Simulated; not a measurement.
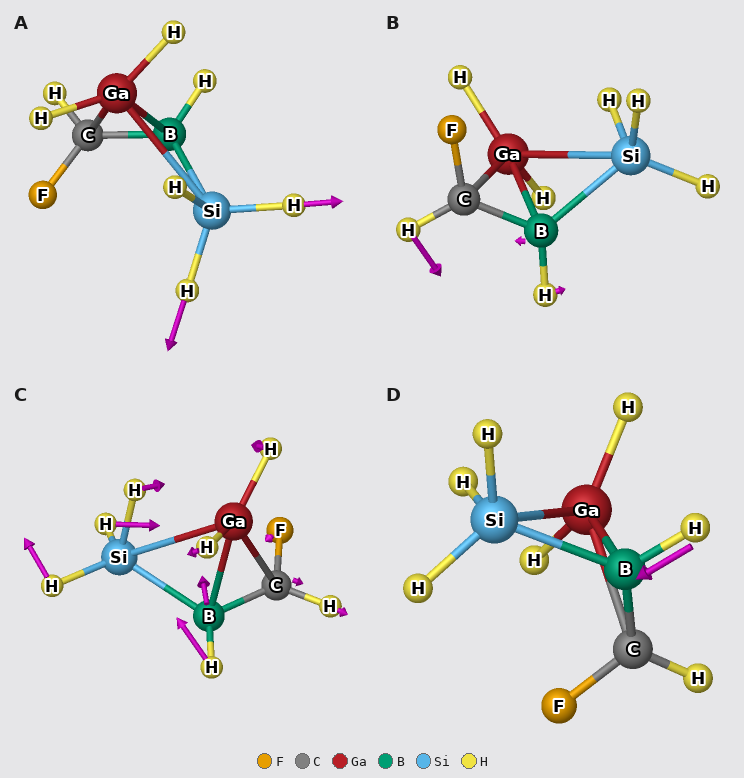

4 normal modes of one molecule or complex, as arrows. Harmonic vibrations computed with RKS PBE0-D4/def2-TZVP at a stationary point of the same level.

> Match the panels to the wavenumbers 705 cm⁻¹, 1279 cm⁻¹, 2240 cm⁻¹, 2627 cm⁻¹.

A: 2240 cm⁻¹, in-phase stretching of 2 Si–H bonds
B: 1279 cm⁻¹
C: 705 cm⁻¹
D: 2627 cm⁻¹, B–H stretching

Timing: the PBE0-D4/def2-TZVP vibrational analysis behind this (12 atoms in its input) took 4 min of wall time on 4 threads of Arm Neoverse V1. The host was shared, so the time is rough. The program was a development build.
